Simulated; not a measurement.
# C$_{4}$H$_{11}$As (charge +1): single-point calculation

C$_{4}$H$_{11}$As, charge +1, multiplicity 2, computed with PBE0/def2-SVP, UKS, dispersion D4.

The geometry was optimised with B3LYP/def2-SVP.

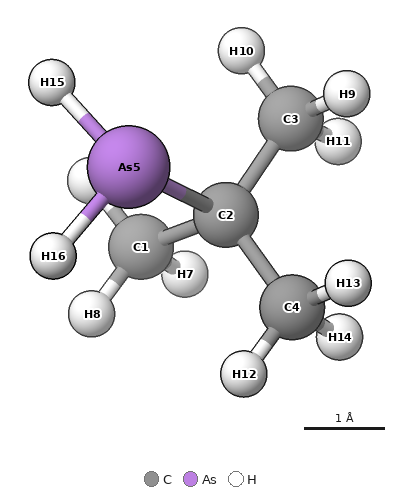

The input geometry (ball-and-stick view, seen at a tilt; atoms are numbered from 1 in the order of the input). Bond lengths as drawn: As–C 2.09 Å, As–H 1.52 Å, C–C 1.52 to 1.53 Å and C–H 1.10 to 1.11 Å.

### The input
```yaml
crystal:
  periodic: [false, false, false]
  atoms:
    - {symbol: C, position_ang: [-0.731959, 0.549856, -1.083890]}
    - {symbol: C, position_ang: [0.132942, -0.092987, 0.004128]}
    - {symbol: C, position_ang: [1.542215, 0.477617, 0.087695]}
    - {symbol: C, position_ang: [0.080473, -1.614758, 0.013433]}
    - {symbol: As, position_ang: [-0.892825, 0.563298, 1.702750]}
    - {symbol: H, position_ang: [-0.732195, 1.650159, -1.056617]}
    - {symbol: H, position_ang: [-0.267892, 0.259851, -2.049210]}
    - {symbol: H, position_ang: [-1.765252, 0.171588, -1.109049]}
    - {symbol: H, position_ang: [2.115171, 0.055158, 0.925705]}
    - {symbol: H, position_ang: [1.557303, 1.576247, 0.151519]}
    - {symbol: H, position_ang: [2.068773, 0.199337, -0.842060]}
    - {symbol: H, position_ang: [-0.947148, -2.008673, 0.024187]}
    - {symbol: H, position_ang: [0.646268, -2.047362, 0.851134]}
    - {symbol: H, position_ang: [0.554033, -1.969019, -0.918979]}
    - {symbol: H, position_ang: [-1.007990, 2.077081, 1.683638]}
    - {symbol: H, position_ang: [-2.351907, 0.152618, 1.615596]}
basis:
  gaussian:
    orbitals: def2-SVP
total_charge: 1
magnetization:
  spin_polarized: true
  initial_magnetization: 1
hamiltonian:
  xc: {name: PBE0}
  dispersion: d4
```

Launch command:
```bash
dft run input.yaml --threads 8 --pin off --max-ram 17400MiB --events-out events.jsonl --progress --plain --runs-dir runs
```

### Log
```
Functional definition: PBE0
  name "PBE0"
  parameter a = 0.25
  parameter kappa = 0.804
  parameter beta = 0.06672455060314922
  exchange = (1 - a)*pbe_x(kappa = kappa, mu = beta*pi^2/3) + a*exact_x
  correlation = pbe_c(beta = beta)
1472 factors; integrals over basis functions are off by at most 1.2e-3 eV
mean field evaluation 1: about -65119.2781 eV, gradient 5.7e1 eV
mean field evaluation 2: about -65060.5007 eV, gradient 1.1e2 eV
mean field evaluation 4: about -65136.5373 eV, gradient 9.8e0 eV
mean field evaluation 8: about -65137.1831 eV, gradient 7.7e-1 eV
mean field evaluation 16: about -65137.1888 eV, gradient 2.1e-3 eV
mean field -65137.18882017 eV, -2393.7475375690 hartree, gradient 2.2e-5 eV, S^2 0.753121; 0 other end points of the search recorded, 0 dependent functions left out
reference -65137.18885147 eV, -2393.7475387190 hartree; 34, 33 occupied and 109, 110 virtual orbitals, 1472 factors
Total energy: -65137.47199620 eV, -2393.7579440959 hartree
```

### Key numbers

| quantity | value |
| --- | --- |
| outcome | converged |
| total energy | −2393.757944 hartree |
| SCF energy | −2393.747539 hartree |
| dispersion energy | −0.010405 hartree |
| basis functions | 143 |
| ⟨S²⟩ | 0.753 |
| SCF solution under orbital rotations | stable |
| hardware | 8 threads of Arm Neoverse V1, 24 GiB of memory available, shared host |
| wall time | 2.6 s (CPU time 18 s) |
| peak memory | 0.58 GiB |
